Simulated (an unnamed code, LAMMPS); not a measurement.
# Glassy ZnIn2Ga2O7 (108 atoms) in motion, part 3 of 3

Wanted: a short trajectory of glassy ZnIn2Ga2O7 (108 atoms) with its pair distributions.

unnamed code; Kohn-Sham DFT, PBE, PAW (set soft_2), plane waves.

The cell: 18 Ga, 18 In, 63 O and 9 Zn. The quench rate of 10 K/ps far exceeds what a furnace or splat quench reaches. The starting topology of bonds comes from the classical model. The Brillouin zone is sampled at Γ only, in a cell whose shortest periodic width is 11 Å.

So far, density (g/cm³): step 5 (distances and neighbours late in the run) 6.34.

## Step 6: Single point at the last frame

The last frame is solved once more, with the analyses that the dynamics left out.

input.yaml reads:

```yaml
crystal:
  lattice:
    - [10.88286, 0.0, 0.0]
    - [0.0, 10.88286, 0.0]
    - [0.0, 0.0, 10.88286]
  atoms:
    - { symbol: Ga, position: [0.13646, 0.13236, 0.86133] }
    - { symbol: Ga, position: [0.05325, 0.76146, 0.40924] }
    - { symbol: Ga, position: [0.07775, 0.97055, 0.60419] }
    - { symbol: Ga, position: [0.43148, 0.20575, 0.31028] }
    - { symbol: Ga, position: [0.44716, 0.48479, 0.55283] }
    - { symbol: Ga, position: [0.26626, 0.7627, 0.59306] }
    - { symbol: Ga, position: [0.19745, 0.5084, 0.44394] }
    - { symbol: Ga, position: [0.32941, 0.24028, 0.58615] }
    - { symbol: Ga, position: [0.45118, 0.46475, 0.27645] }
    - { symbol: Ga, position: [0.74208, 0.6115, 0.76006] }
    - { symbol: Ga, position: [0.38239, 0.68435, 0.39283] }
    - { symbol: Ga, position: [0.60365, 0.68382, 0.54768] }
    - { symbol: Ga, position: [0.90374, 0.07993, 0.43801] }
    - { symbol: Ga, position: [0.97041, 0.84136, 0.82673] }
    - { symbol: Ga, position: [0.45768, 0.94413, 0.57641] }
    - { symbol: Ga, position: [0.62455, 0.98914, 0.36419] }
    - { symbol: Ga, position: [0.6181, 0.169, 0.56596] }
    - { symbol: Ga, position: [0.77392, 0.8637, 0.51716] }
    - { symbol: In, position: [0.47015, 0.66404, 0.84175] }
    - { symbol: In, position: [0.7134, 0.55881, 0.31819] }
    - { symbol: In, position: [0.05843, 0.87813, 0.10528] }
    - { symbol: In, position: [0.45492, 0.90267, 0.12379] }
    - { symbol: In, position: [0.65958, 0.90977, 0.81061] }
    - { symbol: In, position: [0.20375, 0.38458, 0.12063] }
    - { symbol: In, position: [0.73121, 0.02744, 0.06203] }
    - { symbol: In, position: [0.2548, 0.97807, 0.37969] }
    - { symbol: In, position: [0.93776, 0.4038, 0.87004] }
    - { symbol: In, position: [0.80364, 0.3869, 0.52528] }
    - { symbol: In, position: [0.95525, 0.19999, 0.11744] }
    - { symbol: In, position: [0.84344, 0.1121, 0.73054] }
    - { symbol: In, position: [0.29087, 0.37498, 0.82288] }
    - { symbol: In, position: [0.82355, 0.81238, 0.26141] }
    - { symbol: In, position: [0.19176, 0.61529, 0.89124] }
    - { symbol: In, position: [0.94254, 0.62378, 0.6158] }
    - { symbol: In, position: [0.59651, 0.34104, 0.79024] }
    - { symbol: In, position: [0.11166, 0.23606, 0.38018] }
    - { symbol: O, position: [0.52323, 0.57263, 0.42766] }
    - { symbol: O, position: [0.39989, 0.36681, 0.66742] }
    - { symbol: O, position: [0.2088, 0.28609, 0.96096] }
    - { symbol: O, position: [0.4255, 0.73714, 0.234] }
    - { symbol: O, position: [0.75474, 0.588, 0.57694] }
    - { symbol: O, position: [0.03823, 0.1348, 0.53604] }
    - { symbol: O, position: [0.2797, 0.73791, 0.76099] }
    - { symbol: O, position: [0.88881, 0.70543, 0.78408] }
    - { symbol: O, position: [0.10499, 0.46886, 0.80339] }
    - { symbol: O, position: [0.62846, 0.33962, 0.60154] }
    - { symbol: O, position: [0.06816, 0.77952, 0.62108] }
    - { symbol: O, position: [0.89724, 0.96729, 0.15481] }
    - { symbol: O, position: [0.54852, 0.57987, 0.68984] }
    - { symbol: O, position: [0.6625, 0.75021, 0.40058] }
    - { symbol: O, position: [0.40678, 0.32493, 0.17649] }
    - { symbol: O, position: [0.65532, 0.15238, 0.76371] }
    - { symbol: O, position: [0.17087, 0.58316, 0.08581] }
    - { symbol: O, position: [0.83713, 0.95511, 0.88653] }
    - { symbol: O, position: [0.75558, 0.21171, 0.08546] }
    - { symbol: O, position: [0.28897, 0.04893, 0.9114] }
    - { symbol: O, position: [0.74329, 0.47707, 0.85882] }
    - { symbol: O, position: [0.21443, 0.21628, 0.72466] }
    - { symbol: O, position: [0.0787, 0.97786, 0.77982] }
    - { symbol: O, position: [0.41643, 0.09789, 0.16323] }
    - { symbol: O, position: [0.46516, 0.90666, 0.74808] }
    - { symbol: O, position: [0.80148, 0.96253, 0.37788] }
    - { symbol: O, position: [0.97668, 0.22648, 0.81635] }
    - { symbol: O, position: [0.4396, 0.35325, 0.41714] }
    - { symbol: O, position: [0.45473, 0.13043, 0.61597] }
    - { symbol: O, position: [0.13392, 0.17712, 0.20181] }
    - { symbol: O, position: [0.05743, 0.94557, 0.4093] }
    - { symbol: O, position: [0.30323, 0.54438, 0.30984] }
    - { symbol: O, position: [0.23476, 0.76315, 0.4163] }
    - { symbol: O, position: [0.255, 0.95505, 0.57622] }
    - { symbol: O, position: [0.37031, 0.53531, 0.92879] }
    - { symbol: O, position: [0.63706, 0.9344, 0.19811] }
    - { symbol: O, position: [0.04591, 0.58362, 0.44701] }
    - { symbol: O, position: [0.64151, 0.99091, 0.54692] }
    - { symbol: O, position: [0.68599, 0.78056, 0.66709] }
    - { symbol: O, position: [0.29962, 0.57695, 0.55554] }
    - { symbol: O, position: [0.58231, 0.50976, 0.17011] }
    - { symbol: O, position: [0.1834, 0.34235, 0.52017] }
    [... 24 atom lines left out ...]
    - { symbol: Zn, position: [0.46011, 0.21356, 0.04191] }
    - { symbol: Zn, position: [0.73049, 0.25792, 0.24998] }
    - { symbol: Zn, position: [0.25513, 0.88562, 0.85146] }
    - { symbol: Zn, position: [0.23588, 0.06091, 0.09358] }
    - { symbol: Zn, position: [0.02149, 0.57134, 0.22371] }
    - { symbol: Zn, position: [0.66495, 0.64689, 0.07511] }
kpoints:
  mp_grid: { grid: [1, 1, 1] }
hamiltonian:
  xc: pbe
scf:
  occupations: { method: fermi_dirac, width: 0.025 }
output:
  forces: true
  stress: true
  populations: true
  dos:
    method: { smearing: { sigma: 0.1 } }
    de: 0.1
    projected: { site_lists: { Ga: [Ga], In: [In], O: [O], Zn: [Zn] } }
  eigenvalues: true
  write_density: true
  write_potential: true
  volumetric_format: npy
  elf: true
```

The run is started by

```sh
dft run input.yaml --threads 4 --pin off --max-ram 8192MiB --backend cpu --events-out ev --progress --plain --runs-dir out
```

Numbers of over 12 decimals in the logs are rounded to 6 here.

The log of the run:

```text
[...]
Crystal: 108 atoms, lattice volume = 1288.929 Å³
Basis set: ecut = 420 eV, 25269 PW (Γ), exchange–correlation on 150×150×150 points (8 copies of the dense FFT grid, shifted against one another)
Bands: 585, of which v1, the nominal top of the filled ones, is band 477 counted from 1 (476 counted from 0)
Symmetry: 1 space group operations
[...]
k-points: 1
[...]
SCF iter   1: F=—  HF=-234466.686981 eV  |F-HF|=—  |Δ(HF+E_count)|=         —  Δρ=2.97e-3  dr2=1.37e-1  ethr=1.77e-3  ⟨swp⟩=6.0  Hψ=2209  notcnv=0  defer=3
[...]
SCF iter  11: F=-234466.665035 eV  HF=-234466.665035 eV  |F-HF|=1.82e-8  |Δ(HF+E_count)|=   7.90e-8  Δρ=2.06e-6  dr2=5.09e-8  ethr=1.05e-11  ⟨swp⟩=15.0  Hψ=4462  notcnv=0
SCF 1 converged in 11 iterations: F = -234466.665035 eV  dr2 = 5.09e-8
[...]
SCF converged after 11 iterations
Free energy (F): -234466.665035 eV
[...]
Internal energy: -234466.664964 eV  (E = F + TS)
E sigma→0 (E₀):  -234466.664999 eV
Entropy (-TS):   -0.000070 eV (-0.001 meV/atom)
Fermi energy:    8.938131 eV
[...]
--- Forces (eV/Å), atoms counted from 1 ---
  atom   1  Ga     0.18696684     0.47769671    -0.23598164
  atom   2  Ga     1.03988560     0.90842508     1.55913144
  atom   3  Ga    -0.02990121    -1.44333686    -0.32260421
  atom   4  Ga    -0.43451594    -0.45917278     0.61859548
  atom   5  Ga     0.53602111    -1.92750269     1.27814264
  atom   6  Ga    -1.47166570     0.24584956     0.81269590
  atom   7  Ga    -1.99436048    -1.83934583    -1.26758225
  atom   8  Ga    -0.99573772    -1.66128269    -1.45856598
  atom   9  Ga     0.41291802    -0.73062130    -0.55770471
  atom  10  Ga    -1.91839976     1.68185255     0.19335883
  atom  11  Ga     1.07799745     1.23725473    -1.51392795
  atom  12  Ga    -0.34630722     0.20330365     0.92500345
  atom  13  Ga     0.69140913     0.74431586    -0.64905501
  atom  14  Ga    -0.06566473     2.16035888    -0.96618102
[...]
atom 107  Zn    -0.04583451    -0.38188279    -0.94298005
  atom 108  Zn    -0.34242132    -1.22927241     0.24927489
  max |Σ_I F_I| component: 2.67e-5 eV/Å
--- Stress (GPa, compression-positive) ---
        8.289026       2.198808      -0.202792
        2.198808       8.784135       0.410770
       -0.202792       0.410770       7.258481
  P = ⅓ Tr σ = 8.1105 GPa (81.105 kbar)
--- Band table (eV) ---
[...]
--- Löwdin populations: 108 sites ---
  site symbol       q [e]
     0     Ga     12.0886
     1     Ga     12.0593
     2     Ga     12.0551
[...]
107     Zn     10.5189
  spilling = 0.004096 (of n_electrons = 954.000000)
```

Run time: 42 s. Hardware: 4 threads of Arm Neoverse V2, shared host; peak memory 2.2 GiB.

The run gave:

```
free energy                                      : -234466.6650 eV
free energy per atom                             : -2170.9876 eV/atom
SCF cycles                                       : 11
pressure                                         : 8.111 GPa
r.m.s. force component                           : 0.9005 eV/Å
longest force                                    : 3.11 eV/Å
Fermi energy                                     : 8.938 eV
gap (highest filled to lowest empty level) : 0.4837 eV
spilling of the projection                       : 0.004096
```

Length of the force by element:

```
element  coordination  atoms  mean length of the force (eV/Å)  spread  least  most
     Ga           all     18                             1.76   0.766  0.471  2.99
     In           all     18                             1.59   0.734  0.482  2.98
      O           all     63                             1.30   0.524  0.365  2.41
     Zn           all      9                             1.20   0.728  0.479  3.11
```

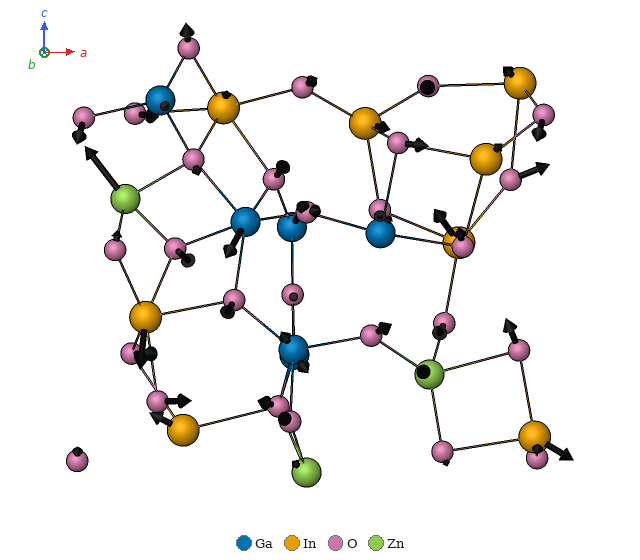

Forces as arrows; the longest in the cell is 3.11 eV/Å. Drawn is a slice 4 Å thick, seen along the normal of the ac plane. Bonds to atoms that aren't drawn are left out.

Löwdin charges by element (they lack the spilled electrons, 0.036 e an atom on average):

```
element  coordination  atoms  mean charge (e)  spread  least    most
     Ga           all     18            0.972  0.0253  0.911    1.02
     In           all     18             1.13  0.0407   1.04    1.21
      O           all     63           -0.753  0.0836  -1.04  -0.641
     Zn           all      9             1.50  0.0173   1.47    1.53
```

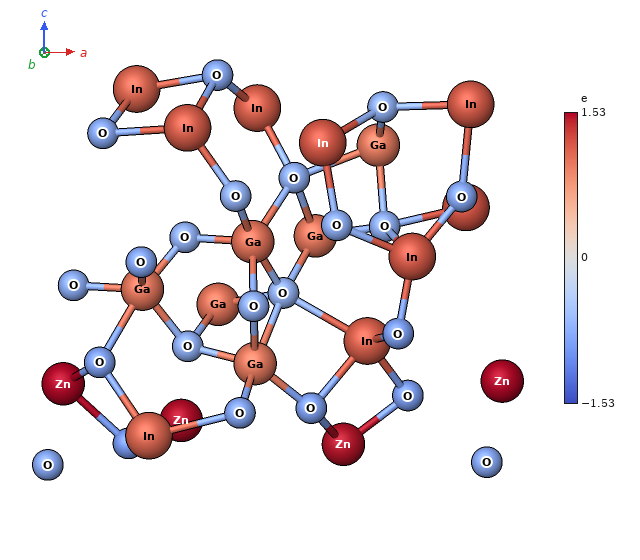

Atoms coloured by Löwdin charge. Drawn is a slice 4 Å thick, seen along the normal of the ac plane. Bonds to atoms that aren't drawn are left out.

States in the cell by windows of 1 eV, zero at the Fermi level; the larger projections on atomic orbitals stand beside the total:

```
from (eV)  to (eV)  total   O p  Zn d  In s
      -10       -8    0.0   0.0   0.0   0.0
       -8       -7   17.1   9.6   1.2   0.7
       -7       -6   49.1  21.1  17.4   3.0
       -6       -5   75.6  27.1  36.7   3.1
       -5       -4   68.4  34.7  20.6   2.1
       -4       -3   61.6  44.7   5.7   0.9
       -3       -2   75.0  63.2   3.1   0.5
       -2       -1   85.5  77.1   2.7   0.3
       -1        0   35.6  32.3   1.6   0.1
        0        1    2.0   0.3   0.0   0.6
        1        2    0.1   0.0   0.0   0.0
        2        3   11.2   3.8   0.0   2.9
        3        4   15.8   4.8   0.0   4.9
        4        5   24.4   6.4   0.1   4.7
```

Between -21 and -10 eV lie 486 more states.

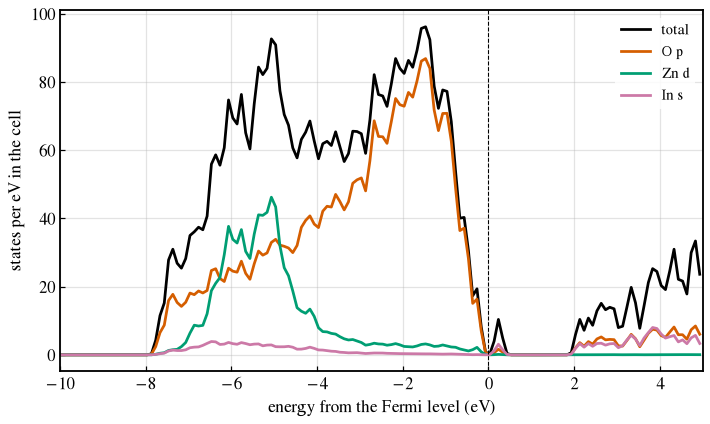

Total and projected density of states, with the broadening of the input.

The levels nearest the highest filled one (over half full), pooled over k-points and spins:

```
level less the highest filled one (eV)  occupation
                                -0.354           2
                                -0.285           2
                                -0.273           2
                                -0.229           2
                               -0.0632           2
                                     0           2
                                 0.484           0
                                  2.36           0
                                  2.58           0
                                  2.79           0
                                  2.91           0
                                  3.07           0
```

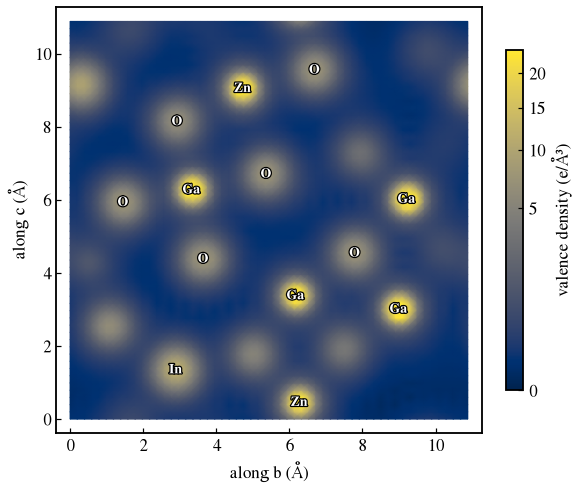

Valence density in the bc plane at fractional x = 0.447, with atoms of Ga and In and O and Zn within 0.2 Å of it. It is the smooth field of the valence electrons, not physical close to the nuclei. The map starts off the cell's origin, so that atoms lie inside it. The colour scale is stretched toward low values.

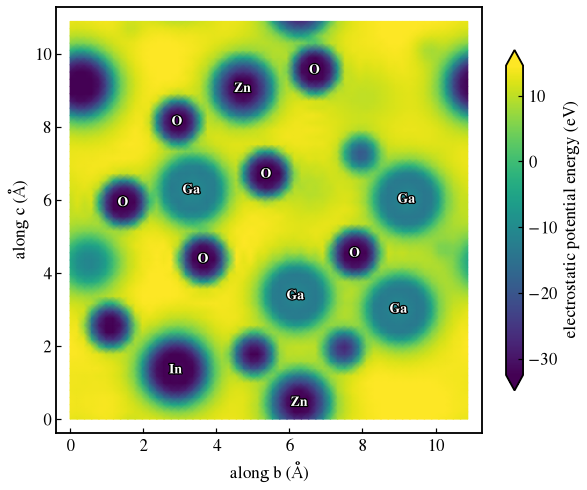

Electrostatic potential energy in the bc plane at fractional x = 0.447, with atoms of Ga and In and O and Zn within 0.2 Å of it. With pseudopotentials it is smooth inside the atoms' cores, unlike the true potential. The map starts off the cell's origin, so that atoms lie inside it.

Mean Löwdin charges: Ga +0.97, In +1.13, O -0.75, Zn +1.50 e (they miss 0.41 % of the electrons, so they add up to more than the cell's charge). The largest share in the top eV of filled states is O p (92 % of the projected weight), and in the lowest eV of empty states In s (30 % of the projected weight).

Local excerpt of 13 atoms (numbers count through the whole input) about Zn101, which bears the longest force; x, y, z are measured from there.

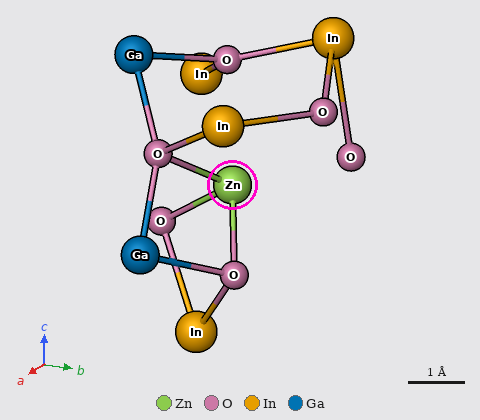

The atoms of the table, within 3.3 Å (arrows a, b, c point along x, y, z); some may hide others; the central atom is ringed.

```
 atom      x      y      z  distance (Å)  bonds  Löwdin charge (e)     Fx     Fy  Fz (eV/Å)
Zn101   0.00   0.00   0.00          0.00      5               1.53  -1.83   0.76       2.40
  O78   1.22   0.64  -1.24          1.86      4              -0.79   0.95   2.00      -0.92
  O42  -0.36  -1.61  -1.07          1.97      4              -0.78   0.09   0.15       0.63
  O58   1.56  -0.73   0.99          1.99      4              -0.79   0.13  -0.38      -0.47
  O94  -1.65   1.57   0.26          2.30      4              -0.78   1.74  -0.30       0.72
  O63  -1.03  -0.62   1.98          2.32      4              -0.75  -0.39  -1.30      -1.06
  O45   0.37   2.02   1.84          2.76      3              -0.76   1.10   1.11      -0.25
 In36   0.44  -0.51  -2.76          2.84      6               1.14  -0.20   0.59      -2.32
  Ga8   2.81  -0.47  -0.52          2.90      5               1.00  -1.00  -1.66      -1.46
  Ga1   0.71  -1.64   2.47          3.05      6               0.91   0.19   0.48      -0.24
 In27  -1.45   1.31   2.57          3.23      5               1.16  -0.47   0.54       0.46
 In30  -2.48  -1.86   1.05          3.27      5               1.12   0.42   0.20       0.37
 In31   2.39   1.00   2.06          3.31      6               1.15   0.10   0.31       0.36
```

The column of bonds counts only the pairs O-Ga within 2.50 Å, O-In within 2.68 Å, O-Zn within 2.50 Å; other neighbours, such as metal atoms beside each other in a compound, aren't counted, and periodic images can show an atom twice.

## Step 7: Results

| Item | Value |
| --- | --- |
| mean temperature, second half | 665.9 K |
| temperature swing, second half | 19.05 K |
| slope of the conserved energy against time, by least squares | 0.1158 meV/atom/ps |
| free energy per atom | -2170.9876 eV/atom |
| pressure | 8.111 GPa |
| r.m.s. force component | 0.9005 eV/Å |
| gap (highest filled to lowest empty level) | 0.4837 eV |
| wall time of the 3 DFT runs | 21 min |

In words: Over the second half of 82 fs the temperature averages 666 K, falling from about 675 to 638 K (means over the first and last quarter of that half). The conserved energy stays within 0.045 meV/atom, peak to peak. The mean temperature of 666 K lies well off the 900 K of the input: without a thermostat, part of the starting kinetic energy flows into potential energy (about half from a start near a minimum). The run spans 0.08 ps, too short for its means to be equilibrium values. Counting bonds to Ga alone, not to In and Zn, 21 % of the oxygens join two of these atoms and 30 % one; 21 % join three; 6 % join four; 22 % join none. Between filled and empty levels lie 0.484 eV (at Γ alone); a semilocal functional tends to put such gaps too low. In a disordered cell it changes from sample to sample, and tail or defect levels can set it.

Caveats: The pressure of 8.1 GPa is that of one thermal frame at a volume set beforehand, without the kinetic term.

[Logs are printed without paths, hosts, clocks, repeated set-up lines and the standing remarks that a program may print on its own settings, such as how far it seeks lower states.]

[Hosts, paths, dates, database ids (printed as entryN), source tags and the programs' standing remarks are cut or masked in the printed files.]
